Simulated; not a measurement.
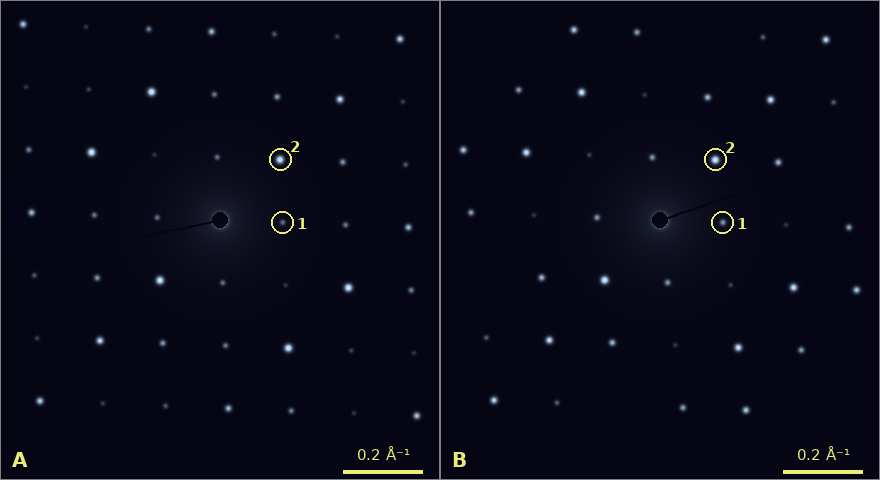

Kinematic electron diffraction patterns (120 kV, B = 0.5 Å², same scale) along [001] of the run's own cell, for the start and the end of one relaxation of Na2InSb with DFT, PAW plane waves, r2scan. k mesh 5×5×5. The start is a generated model structure, and the relaxation ends in the nearest stationary point of its symmetry, not necessarily the ground state. Spot 1 is -1 0 0 and spot 2 is -1 -1 0 in both.

Start structure:

```
CELL_PARAMETERS angstrom
4.78588 4.07047 0.00000
4.78588 -4.07047 0.00000
0.00000 0.00000 -5.94681
ATOMIC_POSITIONS crystal
Na 0.67520 0.97060 0.75000
Na 0.32480 0.02940 0.25000
Na 0.97060 0.67520 0.25000
Na 0.02940 0.32480 0.75000
In 0.50000 0.50000 0.00000
In 0.50000 0.50000 0.50000
Sb 0.21270 0.78730 0.75000
Sb 0.78730 0.21270 0.25000
```

**Which pattern belongs to the start structure, and which to the relaxed one?**

B is the start: its cell gives d(1) = 6.201 Å, d(2) = 4.786 Å and an angle of 49.6°. A is the relaxed structure, with d(1) = 6.219 Å (+0.3 %), d(2) = 4.594 Å (-4.0 %) and 47.4°.

**Name reflections whose intensity changes strongly on relaxation.**

2 -2 0 goes from 16 to 0.94 % of the strongest spot; 0 1 0 goes from 13 to 4.7 % of the strongest spot; 1 2 0 goes from 26 to 14 % of the strongest spot.

**Summarise the relaxation behind the change.**

The volume changed by -2.7 % to 28.19 Å³ an atom; with the mean shift removed, the atoms moved by up to 0.33 Å relative to the cell (Sb most); the space group stayed Cmcm (No. 63); the free energy fell by 93 meV an atom. Relaxed cell: a = 6.241 Å, b = 6.241 Å, c = 5.810 Å, α = 90.00°, β = 90.00°, γ = 85.20°.

Timing: the run behind this (8 atoms in its input) needed 4.4 min (wall time) on 2 threads of Arm Neoverse V1, with a peak memory of 1.2 GiB. Launch command: `dft run input.yaml --threads 2 --pin off --max-ram 2560MiB --backend cpu --events-out ev --progress --plain --runs-dir out`. The host was shared, and the program was a development build.
